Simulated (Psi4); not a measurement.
# H3O+ (SMILES [OH3+]) at DSD-PBEP86/aug-cc-pVTZ (density fitting for correlation)

What is the vertical singlet–triplet gap of H3O+ at DSD-PBEP86/aug-cc-pVTZ (density fitting for correlation)? 

The calculation is run with Psi4 1.11.

## Step 1: The molecule

H3O+ has 4 atoms, charge +1, and is taken as a singlet. As SMILES, `[OH3+]`. The coordinates come from a PBE0-D4/def2-TZVP relaxation.

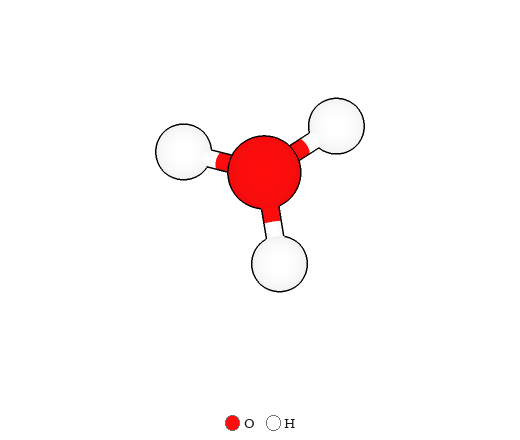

Viewed from a chosen angle; oxygen red, hydrogen white.

## Step 2: A single-point energy at DSD-PBEP86/aug-cc-pVTZ (density fitting for correlation)

The input, job.json:

```json
{
  "schema_name": "qcschema_input",
  "schema_version": 1,
  "molecule": {
    "schema_name": "qcschema_molecule",
    "schema_version": 2,
    "symbols": ["O", "H", "H", "H"],
    "geometry": [0.34387346, -0.10714747, -0.09970195, 0.4139634, 1.73560006, 0.02861045, -0.77269012, -0.69596723, -1.45013803, 0.01485325, -0.93248536, 1.52126732],
    "molecular_charge": 1,
    "molecular_multiplicity": 1,
    "fix_symmetry": "c1",
    "fix_com": true,
    "fix_orientation": true
  },
  "driver": "energy",
  "model": {
    "method": "dsd-pbep86",
    "basis": "aug-cc-pVTZ"
  },
  "keywords": {
    "reference": "rks",
    "puream": true,
    "e_convergence": 1e-09,
    "d_convergence": 1e-08,
    "scf_type": "pk",
    "dft_radial_points": 99,
    "dft_spherical_points": 590,
    "num_frozen_docc": 1
  }
}
```

Launch:

```console
$ psi4 --qcschema job.json -n 1 --memory 2200MB
```

stdout:

```text
[...]
  Running in c1 symmetry.
[...]
  Nuclear repulsion =   13.956307389084099
[...]
  Multiplicity = 1
[...]
  Nalpha       = 5
  Nbeta        = 5
[...]
    Number of basis functions: 115
[...]
   @RKS iter   1:   -76.44780395761397    4.65548e-02   2.99346e-03 ADIIS/DIIS
[...]
   @RKS iter   8:   -76.49237032061347   -6.81979e-11   9.78024e-09 DIIS
[...]
    Orbital Energies [Eh]
    ---------------------
    Doubly Occupied:
       1A    -20.499159     2A     -1.683592     3A     -1.071251
       4A     -1.071221     5A     -0.883477
[...]
  @RKS Final Energy:   -76.49237032061347
   => Energetics <=
    Nuclear Repulsion Energy =             13.9563073890840990
    One-Electron Energy =                -128.5663968034930917
    Two-Electron Energy =                  40.7981181985433636
    DFT Exchange-Correlation Energy =      -2.6803991047478473
    Empirical Dispersion Energy =           0.0000000000000000
    VV10 Nonlocal Energy =                  0.0000000000000000
    Total Energy =                        -76.4923703206134746
[...]
 Multipole Moments:
 ------------------------------------------------------------------------------------
     Multipole            Electronic (a.u.)      Nuclear  (a.u.)        Total (a.u.)
 ------------------------------------------------------------------------------------
 L = 1.  Multiply by 2.5417464519 to convert [e a0] to [Debye]
 Dipole X            :         -2.6989777            2.4071142           -0.2918635
 Dipole Y            :          0.8410002           -0.7500323            0.0909679
 Dipole Z            :          0.7824924           -0.6978759            0.0846165
 Magnitude           :                                                    0.3172057
[...]
```

The result, in JSON:

```text
{
 "driver": "energy",
 "model": {
  "method": "dsd-pbep86",
  "basis": "aug-cc-pVTZ"
 },
 "success": true,
 "return_result": -76.62745571462031,
 "properties": {
  "calcinfo_nbasis": 115,
  "calcinfo_nmo": 115,
  "calcinfo_nalpha": 5,
  "calcinfo_nbeta": 5,
  "calcinfo_natom": 4,
  "nuclear_repulsion_energy": 13.956307389084099,
  "return_energy": -76.62745571462031,
  "scf_one_electron_energy": -128.5663968034931,
  "scf_two_electron_energy": 40.798118198543364,
  "scf_xc_energy": -2.6803991047478473,
  "scf_dipole_moment": [-0.29186353952507815, 0.0909678705932091, 0.08461652092896532],
  "scf_total_energy": -76.49237032061347,
  "scf_iterations": 8
 }
}
```

Wall time 17 s (1 thread of AMD EPYC 7R43 (Zen 3), shared host); peak memory 0.76 GiB.

## Step 3: The triplet, same level

The input, h3o.xyz:

```xyz
4
H3O
O      0.181970    -0.056700    -0.052760
H      0.219060     0.918440     0.015140
H     -0.408890    -0.368290    -0.767380
H      0.007860    -0.493450     0.805020
```

The input, run.py:

```python
import psi4

psi4.set_memory(2200000000)
psi4.set_num_threads(1)
psi4.core.set_output_file('h3o.out', False)

with open('h3o.xyz') as f:
    atoms = ''.join(f.readlines()[2:])
mol = psi4.geometry('1 3\n' + atoms + 'symmetry c1\nno_reorient\nno_com')

psi4.set_options({
    'basis': 'aug-cc-pVTZ',
    'reference': 'uks',
    'puream': True,
    'e_convergence': 1e-09,
    'd_convergence': 1e-08,
    'scf_type': 'pk',
    'dft_radial_points': 99,
    'dft_spherical_points': 590,
    'num_frozen_docc': 1,
    'maxiter': 100,
})

energy_value = psi4.energy("dsd-pbep86")
print(f'dsd-pbep86 energy: {energy_value:.10f} Eh')
```

Launch:

```console
$ python run.py
```

h3o.out:

```text
[...]
  Running in c1 symmetry.
[...]
  Nuclear repulsion =   13.956307360664804
[...]
  Multiplicity = 3
[...]
  Nalpha       = 6
  Nbeta        = 4
[...]
    Number of basis functions: 115
[...]
   @UKS iter   1:   -76.05153324984987    4.42826e-01   2.33713e-03 DIIS/ADIIS
[...]
   @UKS iter  11:   -76.10440788019743   -2.91323e-12   2.63997e-09 DIIS
[...]
   @S^2 Observed:                2.003077095E+00
[...]
    Orbital Energies [Eh]
    ---------------------
    Alpha Occupied:
       1A    -20.746905     2A     -1.925719     3A     -1.252903
       4A     -1.252878     5A     -1.194333     6A     -0.457182
    Alpha Virtual:
       7A     -0.196744     8A     -0.196738     9A     -0.129891
      10A     -0.091956    11A     -0.091944    12A     -0.089232
      13A     -0.039753    14A     -0.039749    15A     -0.021759
      16A     -0.021753    17A     -0.020294    18A      0.080282
      19A      0.123462    20A      0.132369    21A      0.133170
      22A      0.133176    23A      0.141765    24A      0.141775
      25A      0.235092    26A      0.235092    27A      0.308918
[...]
  @UKS Final Energy:   -76.10440788019743
   => Energetics <=
    Nuclear Repulsion Energy =             13.9563073606648036
    One-Electron Energy =                -126.5258370798772489
    Two-Electron Energy =                  39.1031981357186638
    DFT Exchange-Correlation Energy =      -2.6380762967036642
    Empirical Dispersion Energy =           0.0000000000000000
    VV10 Nonlocal Energy =                  0.0000000000000000
    Total Energy =                        -76.1044078801974280
[...]
 Multipole Moments:
 ------------------------------------------------------------------------------------
     Multipole            Electronic (a.u.)      Nuclear  (a.u.)        Total (a.u.)
 ------------------------------------------------------------------------------------
 L = 1.  Multiply by 2.5417464519 to convert [e a0] to [Debye]
 Dipole X            :         -2.1618384            2.4071142            0.2452759
 Dipole Y            :          0.6735608           -0.7500323           -0.0764715
 Dipole Z            :          0.6268466           -0.6978759           -0.0710292
 Magnitude           :                                                    0.2665583
[...]
```

Standard output:

```text
dsd-pbep86 energy: -76.2177767996 Eh
```

Run time: 29 s. Hardware: 1 thread of AMD EPYC 7R43 (Zen 3), shared host; peak memory 0.75 GiB.

## Step 4: Outcome

At DSD-PBEP86/aug-cc-pVTZ (density fitting for correlation), 1 core orbital frozen:

| quantity | value |
| --- | --- |
| singlet: total energy | -76.62746 Eh |
| singlet: HOMO energy (SCF part's orbitals) | -24.04 eV |
| singlet: LUMO energy (SCF part's orbitals) | -5.52 eV |
| singlet: HOMO–LUMO gap (SCF part's orbitals) | 18.52 eV |
| triplet: total energy | -76.21778 Eh |
| triplet: HOMO energy (SCF part's orbitals) (highest over α and β) | -12.44 eV |
| triplet: ⟨S²⟩ | 2.003 |
| vertical energy of the triplet above the singlet | 11.148 eV |

In words: At this shape the triplet lies 11.15 eV (257 kcal/mol) above the singlet.
